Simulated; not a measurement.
## Electronic structure of C$_{3}$H$_{7}$ClOSi (SMILES CC(=O)[SiH](C)Cl) in real space

| atom | x (Å) | y (Å) | z (Å) |
| --- | --- | --- | --- |
| C | -1.7003 | 1.1776 | 0.8233 |
| C | -0.9613 | -0.1085 | 0.5843 |
| O | -1.0968 | -1.1360 | 1.2917 |
| Si | 0.3063 | -0.3413 | -0.9028 |
| C | 1.9581 | -1.0133 | -0.2291 |
| Cl | 0.6537 | 1.5780 | -1.9597 |
| H | -2.3281 | 1.1040 | 1.7252 |
| H | -0.9872 | 2.0173 | 0.9203 |
| H | -2.3324 | 1.4165 | -0.0535 |
| H | -0.3250 | -1.2694 | -1.9176 |
| H | 1.7386 | -1.8873 | 0.4077 |
| H | 2.6222 | -1.3217 | -1.0515 |
| H | 2.4724 | -0.2506 | 0.3766 |

The calculation used RKS PBE/6-31G.

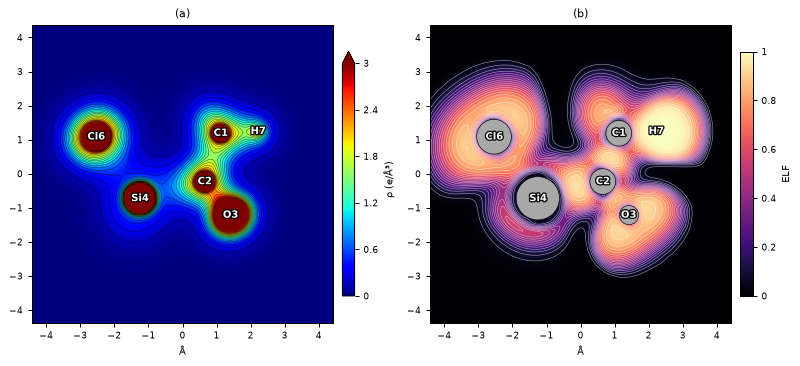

Figure 1. (a) total electron density; (b) ELF on the plane of atoms C2, Si4 and Cl6. Grey discs cover the atomic cores in the ELF map.

Interpret the plot.

Answer. Atoms in the plane: C, O, Si, Cl and H.
C–O (1.25 Å): the density is about 2.7 e/Å³ at the midpoint; the ELF peaks at about 0.85 between the atoms (a polar covalent bond).
C–C (1.50 Å): ρ is about 1.6 e/Å³ halfway; the ELF peaks at about 0.95 between the atoms (localised, covalent bonding).
Si–Cl (2.22 Å): the density is about 0.56 e/Å³ at the midpoint, with its minimum of 0.45 e/Å³ about 0.8 Å from Si; the ELF peaks at about 0.80 between the atoms, as expected for a shared but strongly polarised pair.
C–H (1.10 Å): the density is about 1.8 e/Å³ at the midpoint; the ELF climbs to about 1 towards the hydrogen, as it does in any bond to H (an ordinary covalent bond to hydrogen).
C–Si (1.97 Å): ρ is about 0.75 e/Å³ halfway; the ELF peaks at about 0.95 between the atoms; localised, covalent bonding.
The ELF also peaks beside O3 and Cl6, away from the bonds: lone-pair regions.

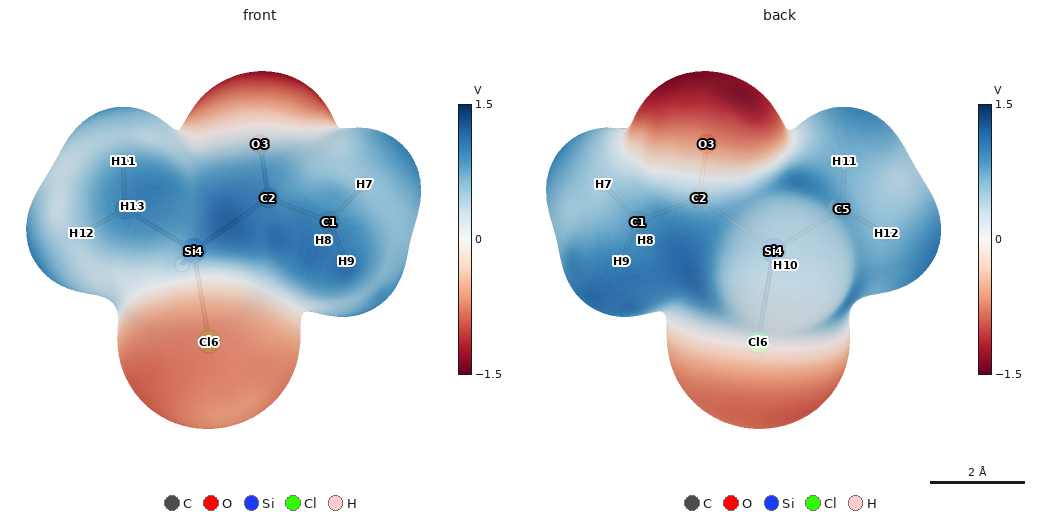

Figure 2. The electrostatic potential painted on the density surface at 0.002 e/bohr³, seen from the front and from behind; the colour scale runs from red (negative) to blue (positive).

Which sites attract a positive test charge, and which a negative one?

Answer. A positive charge is drawn to the negative regions and a negative charge to the positive ones. The most negative region (about −1.4 V, or −32 kcal/mol for a unit charge) lies over O3, the most positive (about +1.2 V, or +28 kcal/mol for a unit charge) over Si4 and H9. O3 is a likely acceptor of a hydrogen bond.

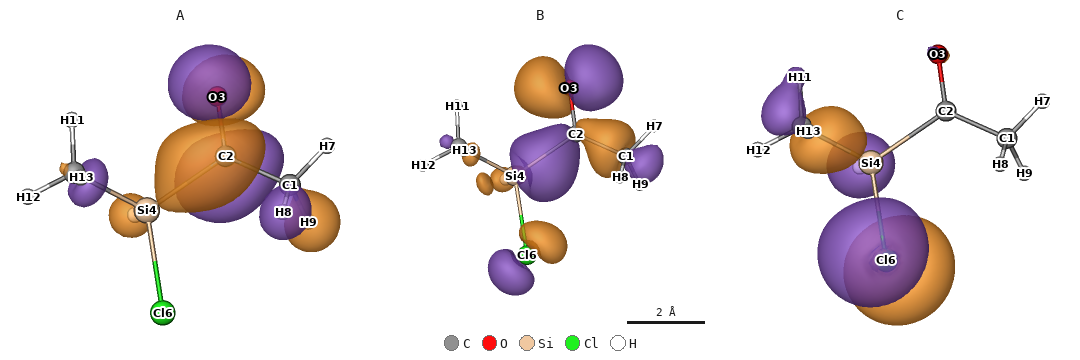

Figure 3. Three frontier orbitals at ±0.1 Å⁻³ᐟ² (orange and purple are the two phases), in no order.

Which picture is the HOMO−1, the HOMO and the LUMO?

Answer. C is the HOMO−1 (−7.21 eV). It lies mainly on Cl6 (about 80 %) and C5 (about 5 %); largely a lone pair of Cl6. B is the HOMO (−5.71 eV). It lies mainly on O3 (about 55 %), C2 (about 15 %), Si4 (about 10 %), C1 (about 10 %) and Cl6 (about 5 %). A is the LUMO (−2.65 eV). By Hirshfeld shares it lies mainly on C2 (about 40 %) and O3 (about 35 %); π-antibonding (π*) across C2–O3.

What is the HOMO–LUMO gap?

Answer. 3.06 eV between the orbital energies.

The PBE/6-31G relaxation behind this (13 atoms in its input) took 72 s (wall time) on 2 threads of Arm Neoverse N1, with a peak memory of 0.16 GiB. Command: `dft run input.yaml --threads 2 --pin off --max-ram 3072MiB --backend cpu --events-out ev --progress --plain --runs-dir out`. The host was shared with other jobs. The program was a development build.
